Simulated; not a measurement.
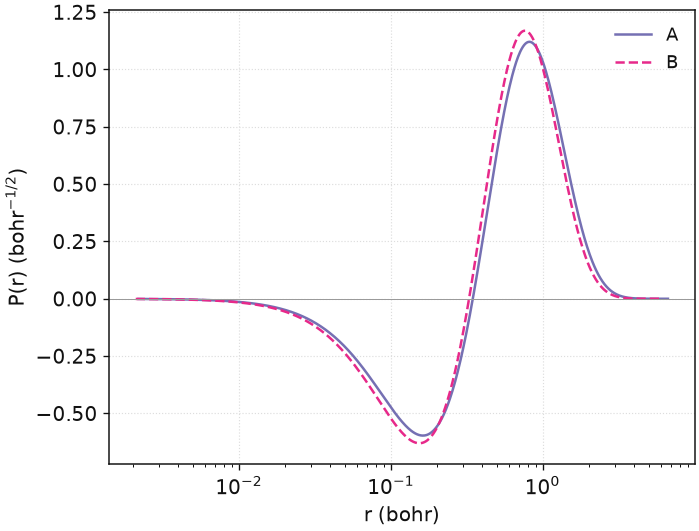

Two nuclei with the same 18 electrons, [Ar], were computed: Cr⁶⁺; V⁵⁺. All numbers are computed, not measured: scalar-relativistic Kohn-Sham, LDA (Slater exchange, VWN5 correlation), spin-unpolarised, spherical densities, finite nucleus (the in-house radial solver).

The plot shows P(r) = r R(r) of the 3p orbital in both runs (large components where relativistic).

Which curve belongs to which run?

A is V⁵⁺ (⟨r⟩ = 0.943 bohr, eigenvalue −117.4 eV); B is Cr⁶⁺ (⟨r⟩ = 0.872 bohr, eigenvalue −148.6 eV). The larger nuclear charge pulls the orbital in.

Run times: of two timed runs behind this, the shorter took 1.3 s of wall time and the longer 1.4 s, on one thread (processor not recorded).
